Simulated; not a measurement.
**Run report: F, single-point calculation**

The run: single-point calculation of F (molecule in a box, 2 atoms in the cell). Method and program: DFT, PBE, plane waves (420 eV) with PAW, scalar-relativistic, no spin polarisation.

The geometry comes from this level: PBE. It belongs to a series of runs on one base structure; here: coarser mesh. Figures and captions count atoms from 1; the log counts them from 0 in places.

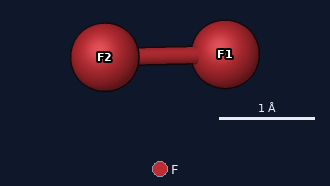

Figure 1. The structure as given in the input (ball-and-stick view of the molecule without its box, seen at a tilt; atoms are numbered from 1 in the order of the input). Bond lengths as drawn: F–F 1.41 Å.

### Key numbers

```json
{"quantity": "outcome", "value": "converged"}
{"quantity": "electrons treated", "value": "14"}
{"quantity": "free energy", "value": "−1611.1871 eV"}
{"quantity": "Fermi energy", "value": "−7.554 eV"}
{"quantity": "hardware", "value": "4 threads of an Arm (aarch64) CPU, shared host"}
{"quantity": "wall time", "value": "1.8 s (CPU time 5.5 s)"}
{"quantity": "peak memory", "value": "0.79 GiB"}
```

### Input
```yaml
crystal:
  lattice:
    - [12.0, 0.0, 0.0]
    - [0.0, 12.3, 0.0]
    - [0.0, 0.0, 12.6]
  atoms:
    - { symbol: F, position: [0.5, 0.5, 0.4438838973] }
    - { symbol: F, position: [0.5, 0.5, 0.5561161027] }
hamiltonian:
  xc: pbe
  pseudopotentials:
    kind: paw
    paw:
      F: "pseudopotentials/F.paw"
basis:
  ecutwfc: 420
  fft_grid_basis: typed
kpoints:
  mp_grid: { grid: [1, 1, 1], shift: [0, 0, 0] }
magnetization:
  spin_polarized: false
scf:
  occupations: { method: fermi_dirac, width: 0.01 }
```

### Log
```
Engine: dft, aarch64-unknown-linux-gnu
Pseudopotentials: kind: paw
Pseudopotential: F, paw, valence charge 7, recommended cutoff 420 eV (normal), [file]
Functional definition: PBE
  parameter kappa = 0.804
  parameter beta = 0.06672455060314922
  exchange = pbe_x(kappa = kappa, mu = beta*pi^2/3)
  correlation = pbe_c(beta = beta)
Crystal: 2 atoms, lattice volume = 1859.760 Å³
Basis set: ecut = 420 eV, 36331 PW (Γ)
Bands: 11, of which v1, the nominal top of the filled ones, is band 7 counted from 1 (6 counted from 0)
Symmetry: 8 space group operations
Space group: Pmmm (ITA 47), of the structure as read, at distance tolerance 1.2e-4 Å
k-points: 1
Non-local potential: F, projectors of the file, l = 0: 2, l = 1: 2, l = 2: 1
PAW form: soft (Blöchl's): semilocal exchange-correlation on the pseudo side does not see the compensation charge
PAW one-centre angular grid: F, 110 points (default); XC on 64 Gauss nodes
Initial density: superposition of atomic densities (neutral atoms: chi_scale 0, normalization atom), corrected by the library's trained network
Initial wavefunctions: pseudopotential atomic-orbital guess
Functional: x = pbe(κ = 0.804, μ = 0.2195149727645171), c = pbe(β = 0.06672455060314922)
SCF iter   1: F=—  HF=-1611.184879 eV  |F-HF|=—  |Δ(HF+E_count)|=         —  Δρ=2.27e-4  dr2=1.05e-4  ethr=1.77e-3  ⟨swp⟩=5.0  Hψ=68  notcnv=0
preconditioner: auto → Resta (q_TF=auto, 1.208 Å⁻¹)  ε∞=1.1  [insulator: Δε(μ)=3.596 eV  Ē_g=10.694 eV  σ=0.010 eV  W_gap=1.00  n_scr=56 (ndim 8)  ℏωp=2.7 eV  f_vac=0.959  D(μ)=0.00/eV (n_scr^D=0)  ε∞_Penn≈1.1  vacuum switching on, ρ_ref=8.3e-3 e/Å³]
SCF iter   2: F=—  HF=-1611.186432 eV  |F-HF|=—  |Δ(HF+E_count)|=   1.55e-3  Δρ=1.30e-4  dr2=4.83e-5  ethr=7.47e-7  ⟨swp⟩=4.0  Hψ=35  notcnv=0
SCF iter   3: F=—  HF=-1611.186976 eV  |F-HF|=—  |Δ(HF+E_count)|=   5.43e-4  Δρ=5.37e-5  dr2=6.48e-6  ethr=3.45e-7  ⟨swp⟩=4.0  Hψ=22  notcnv=0
SCF iter   4: F=—  HF=-1611.187145 eV  |F-HF|=—  |Δ(HF+E_count)|=   1.69e-4  Δρ=9.84e-6  dr2=6.79e-7  ethr=4.63e-8  ⟨swp⟩=4.0  Hψ=28  notcnv=0
SCF iter   5: F=—  HF=-1611.187146 eV  |F-HF|=—  |Δ(HF+E_count)|=   7.32e-7  Δρ=3.94e-6  dr2=1.07e-7  ethr=4.85e-9  ⟨swp⟩=2.0  Hψ=18  notcnv=0
SCF iter   6: F=-1611.187146 eV  HF=-1611.187146 eV  |F-HF|=2.23e-8  |Δ(HF+E_count)|=   1.29e-7  Δρ=1.55e-6  dr2=1.66e-8  ethr=7.14e-10  ⟨swp⟩=2.0  Hψ=22  notcnv=0
SCF 1 converged in 6 iterations: F = -1611.187146 eV  dr2 = 1.66e-8
  greatest PAW one-centre occupation: 0.939 electrons in one spin orbital (limit 2), on the F atom at site 1 (counted from 0), in its partial waves of l = 0
SCF converged after 6 iterations
Free energy (F): -1611.187146 eV
Harris-Foulkes:  -1611.187146 eV  (|F-HF|=2.23e-8)
Internal energy: -1611.187146 eV  (E = F + TS)
E sigma→0 (E₀):  -1611.187146 eV
Fermi energy:    -7.554086 eV
--- Per-component energies (eV) ---
  E_band       = -242.030292
  E_kinetic    = 403.543517
  E_local      = -3100.618283  (includes V_loc(G=0)·N_el)
  E_nonlocal   = 146.814463
  E_hartree    = 1318.341479
  E_xc         = -156.051957
  E_vxc        = -199.851816  (∫ρ·V_xc dr)
  E_paw        = -398.230803  (= ΣΔE_a)
  E_vpaw       = -128.600269  (= ΣTr[D̂ρ^β])
  E_aug_tail   = 0.004034  (compensation charges beyond the density's cutoff)
  E_ewald      = 175.010403
  E_smearing   = -0.000000  (= −TS)
  E_closure    = 0.000000  (closes the sum)
  Σ components = -1611.187146   (vs F -1611.187146, Δ=0.00e0)
```
